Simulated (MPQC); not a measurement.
# H3S+ (sulfonium) at 6 levels

Wanted: a comparison of 6 runs (HF/STO-3G, HF/3-21G, HF/6-31G*, HF/def2-SVP, PBE0/def2-SVP, MP2/aug-cc-pVDZ) of H3S+ (sulfonium). 

The results are computed with MPQC 2.3.1.

9 further runs of the same task are left out: 3 that didn't finish, 6 set aside as unsound or not needed.

## Step 1: Starting point

The species is H3S+ (4 atoms), meant as a singlet with charge +1. SMILES: `[SH3+]`. The coordinates come from a GFN2-xTB relaxation.

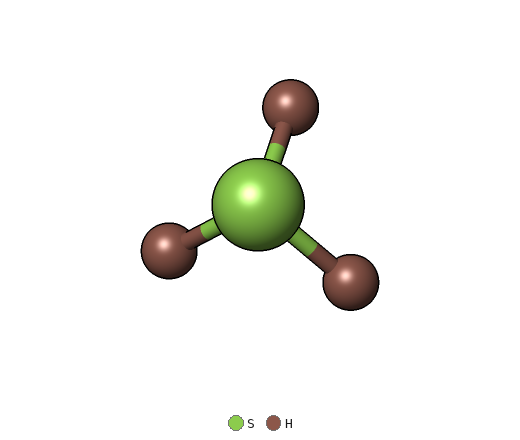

The structure, seen from a chosen angle (sulfur green, hydrogen brown).

## Step 2: Energy and forces at HF/STO-3G (run 1)

File job.in:

```
molecule<Molecule>: (
    symmetry = c1
    unit = angstrom
    { atoms geometry } = {
        S  [ 0.301620      -0.100910      -0.445950 ]
        H  [ 0.848020       0.280920       0.734350 ]
        H  [ -0.494150      -1.037930       0.125030 ]
        H  [ -0.655500       0.857920      -0.413440 ]
    }
)
basis<GaussianBasisSet>: (
    name = "STO-3G"
    molecule = $:molecule
    basisdir = "."
    puream = yes
)
mpqc: (
    checkpoint = no
    savestate = no
    restart = no
    do_energy = yes
    do_gradient = yes
    optimize = no
    mole<CLHF>: (
        molecule = $:molecule
        basis = $:basis
        total_charge = 1
        memory = 1000000000
        print_evals = yes
        print_npa = yes
        maxiter = 120
        value_accuracy = 1e-08
        guess_wavefunction<CLHF>: (
            molecule = $:molecule
            total_charge = 1
            memory = 1000000000
            value_accuracy = 1e-3
            basis<GaussianBasisSet>: (
                name = "STO-2G"
                molecule = $:molecule
            )
        )
    )
)
```

The basis set STO-3G is read from a file made from the Basis Set Exchange's data (not shown).

Command:

```sh
$ mpqc -o job.out job.in
```

What it wrote:

```text
MPQC: Massively Parallel Quantum Chemistry
[...]
      CLSCF::init: total charge = 1
[...]
      nbasis = 12
[...]
      iter     1 energy = -383.6958492941 delta = 6.57435e-01
[...]
  LUMO is    10   A =   0.074120
  total scf energy = -394.6659077214
[...]
Value of the MolecularEnergy: -394.6659077214
  Gradient of the MolecularEnergy:
      1    0.0082466029
      2   -0.0026814929
      3   -0.0124364333
      4   -0.0049040586
      5    0.0003996686
      6    0.0028561335
      7   -0.0019265499
      8    0.0033504913
      9    0.0041809147
     10   -0.0014159943
     11   -0.0010686669
     12    0.0053993851
[...]
      symmetry = c1
[...]
```

It took 0.1 s on 1 thread of Arm Neoverse V2, shared host.

## Step 3: Energy and forces at HF/3-21G (run 2)

File input.in:

```
% H3S
molecule<Molecule>: (
    symmetry = c1
    unit = angstrom
    { atoms geometry } = {
        S  [ 0.301620      -0.100910      -0.445950 ]
        H  [ 0.848020       0.280920       0.734350 ]
        H  [ -0.494150      -1.037930       0.125030 ]
        H  [ -0.655500       0.857920      -0.413440 ]
    }
)
basis<GaussianBasisSet>: (
    name = "3-21G"
    molecule = $:molecule
    basisdir = "."
    puream = yes
)
mpqc: (
    checkpoint = no
    savestate = no
    restart = no
    do_energy = yes
    do_gradient = yes
    optimize = no
    mole<CLHF>: (
        molecule = $:molecule
        basis = $:basis
        total_charge = 1
        memory = 1000000000
        print_evals = yes
        print_npa = yes
        maxiter = 120
        value_accuracy = 1e-08
        guess_wavefunction<CLHF>: (
            molecule = $:molecule
            total_charge = 1
            memory = 1000000000
            value_accuracy = 1e-3
            basis<GaussianBasisSet>: (
                name = "STO-3G"
                molecule = $:molecule
            )
        )
    )
)
```

The basis set 3-21G is read from a file made from the Basis Set Exchange's data (not shown).

Command:

```sh
$ mpqc -o input.out input.in
```

What it wrote:

```text
MPQC: Massively Parallel Quantum Chemistry
[...]
      CLSCF::init: total charge = 1
[...]
      nbasis = 12
[...]
      iter     1 energy = -394.4618139818 delta = 6.63942e-01
[...]
  LUMO is    10   A =  -0.105745
  total scf energy = -396.9494565929
[...]
Value of the MolecularEnergy: -396.9494565929
  Gradient of the MolecularEnergy:
      1    0.0120746783
      2   -0.0039897131
      3   -0.0180054166
      4   -0.0092045385
      5    0.0000268536
      6    0.0028283204
      7   -0.0019254667
      8    0.0072024178
      9    0.0061151351
     10   -0.0009446732
     11   -0.0032395583
     12    0.0090619611
[...]
      symmetry = c1
[...]
```

Run time: 0.12 s. Hardware: 1 thread of Arm Neoverse V2, shared host.

Runs 3 to 4 aren't shown in full; the table further down has their settings and results.

## Step 4: Energy and gradient at PBE0/def2-SVP (run 5)

File job.in:

```
molecule<Molecule>: (
    symmetry = c1
    unit = angstrom
    { atoms geometry } = {
        S  [ 0.301620    -0.100910    -0.445950 ]
        H  [ 0.848020     0.280920     0.734350 ]
        H  [ -0.494150    -1.037930     0.125030 ]
        H  [ -0.655500     0.857920    -0.413440 ]
    }
)
basis<GaussianBasisSet>: (
    name = "def2-SVP"
    molecule = $:molecule
    basisdir = "."
    puream = yes
)
mpqc: (
    checkpoint = no
    savestate = no
    restart = no
    do_energy = yes
    do_gradient = yes
    optimize = no
    mole<CLKS>: (
        molecule = $:molecule
        basis = $:basis
        total_charge = 1
        memory = 1000000000
        print_evals = yes
        print_npa = yes
        maxiter = 120
        value_accuracy = 1e-08
        functional<SumDenFunctional>: (
            a0 = 0.25
            coefs = [ 0.75 1 ]
            funcs: [ <PBEXFunctional>: () <PBECFunctional>: () ]
        )
        integrator<RadialAngularIntegrator>: ( grid = xfine )
        guess_wavefunction<ExtendedHuckelWfn>: (
            molecule = $:molecule
            total_charge = 1
            multiplicity = 1
            basis<GaussianBasisSet>: (
                name = "STO-3G"
                molecule = $:molecule
            )
        )
    )
)
```

The basis set def2-SVP is read from a file made from the Basis Set Exchange's data (not shown).

Command:

```sh
$ mpqc -o job.out job.in
```

What it wrote:

```text
MPQC: Massively Parallel Quantum Chemistry
[...]
  CLSCF::init: total charge = 1
[...]
  nbasis = 33
[...]
  Integrated electron density error = -0.000035014376
  iter     1 energy = -397.6510660430 delta = 2.16133e-01
  Integrated electron density error = -0.000039254859
  iter     2 energy = -399.0759212061 delta = 1.05022e-01
[...]
  Integrated electron density error = 0.000000007137
  iter    10 energy = -399.4000997296 delta = 8.79890e-08
  Integrated electron density error = 0.000000007137
  iter    11 energy = -399.4000997296 delta = 1.41959e-07
  Integrated electron density error = 0.000000007137
  iter    12 energy = -399.4000997296 delta = 1.94331e-08
[...]
  LUMO is    10   A =  -0.245214
  total scf energy = -399.4000997296
[...]
  Integrated electron density error = 0.000000008287
  Total Gradient:
[...]
Value of the MolecularEnergy: -399.4000997296
  Gradient of the MolecularEnergy:
      1   -0.0019507379
      2    0.0007094112
      3    0.0027027911
      4   -0.0031804583
      5   -0.0011853497
      6   -0.0032352184
      7    0.0021870490
      8    0.0041060121
      9   -0.0008187662
     10    0.0029441472
     11   -0.0036300737
     12    0.0013511934
[...]
        symmetry = c1
[...]
```

Wall time 5.4 s (1 thread of Arm Neoverse V2, shared host).

## Step 5: Energy and gradient at MP2/aug-cc-pVDZ (run 6)

File mol.in:

```
% H3S
molecule<Molecule>: (
  symmetry = c1
  unit = angstrom
  { atoms geometry } = {
    S  [ 0.301620      -0.100910      -0.445950 ]
    H  [ 0.848020       0.280920       0.734350 ]
    H  [ -0.494150      -1.037930       0.125030 ]
    H  [ -0.655500       0.857920      -0.413440 ]
  }
)
basis<GaussianBasisSet>: (
  name = "aug-cc-pVDZ"
  molecule = $:molecule
  basisdir = "."
  puream = yes
)
mpqc: (
  checkpoint = no
  savestate = no
  restart = no
  do_energy = yes
  do_gradient = yes
  optimize = no
  mole<MBPT2>: (
    molecule = $:molecule
    basis = $:basis
    memory = 1000000000
    method = mp
    nfzc = 5
    reference<CLHF>: (
      molecule = $:molecule
      basis = $:basis
      total_charge = 1
      memory = 1000000000
      print_evals = yes
      maxiter = 120
      value_accuracy = 1e-08
      guess_wavefunction<CLHF>: (
        molecule = $:molecule
        total_charge = 1
        memory = 1000000000
        value_accuracy = 1e-3
        basis<GaussianBasisSet>: (
          name = "STO-3G"
          molecule = $:molecule
        )
      )
    )
  )
)
```

The basis set aug-cc-pVDZ is read from a file made from the Basis Set Exchange's data (not shown).

Command:

```sh
$ mpqc mol.in > mol.out
```

What it wrote:

```text
MPQC: Massively Parallel Quantum Chemistry
[...]
      CLSCF::init: total charge = 1
[...]
      nbasis = 12
[...]
      iter     1 energy = -394.4618139818 delta = 6.63942e-01
[...]
  LUMO is    10   A =  -0.140046
  total scf energy = -398.9749477919
[...]
  MP2 correlation energy [au]:         -0.152716631412
  MP2 energy [au]:                   -399.127664423349
[...]
Value of the MolecularEnergy: -399.1276644233
  Gradient of the MolecularEnergy:
      1   -0.0027373391
      2    0.0009733822
      3    0.0038627199
      4   -0.0028417849
      5   -0.0012520845
      6   -0.0035742232
      7    0.0024161877
      8    0.0039325292
      9   -0.0012079745
     10    0.0031629364
     11   -0.0036538268
     12    0.0009194778
[...]
        symmetry = c1
[...]
```

Wall time 6 s (1 thread of Arm Neoverse V2, shared host); peak memory 0.17 GiB.

## Step 6: All runs side by side

| run | level | starting guess | integration grid | energy (Eh) | HOMO energy (eV) | LUMO energy (eV) | HOMO–LUMO gap (eV) | wall time |
| --- | --- | --- | --- | --- | --- | --- | --- | --- |
| 1 | HF/STO-3G | STO-2G | – | -394.665908 | -20.61 | 2.02 | 22.63 | 0.1 s |
| 2 | HF/3-21G | STO-3G | – | -396.949457 | -21.43 | -2.88 | 18.55 | 0.12 s |
| 3 | HF/6-31G* (spherical functions) | STO-3G | – | -398.938426 | -21.51 | -3.05 | 18.46 | 0.2 s |
| 4 | HF/def2-SVP | STO-2G | – | -398.846882 | -21.51 | -2.65 | 18.86 | 0.28 s |
| 5 | PBE0/def2-SVP | huckel STO-3G | xfine | -399.400100 | -18.24 | -6.67 | 11.57 | 5.4 s |
| 6 | MP2/aug-cc-pVDZ | STO-3G | – | -399.127664 | -21.46 | -3.81 | 17.65 | 6 s |

## Step 7: What came out

| quantity | value |
| --- | --- |
| run 6: total energy | -399.12766 Eh |
| run 6: HOMO energy (Hartree–Fock orbitals) | -21.46 eV |
| run 6: LUMO energy (Hartree–Fock orbitals) | -3.81 eV |
| run 6: HOMO–LUMO gap (Hartree–Fock orbitals) | 17.65 eV |
| run 6: correlation energy (5 core orbitals frozen) | -152.7 mEh |
| run 6: largest force on an atom | 0.253 eV/Å |

Over runs 1, 2, 3, 4, 5 the HOMO–LUMO gap runs from 11.57 eV (PBE0/def2-SVP) to 22.63 eV (HF/STO-3G). The two ends differ in method and basis. In run 1 the basis is minimal, so the values are rough. All runs together took 12 s, the longest 6 s.
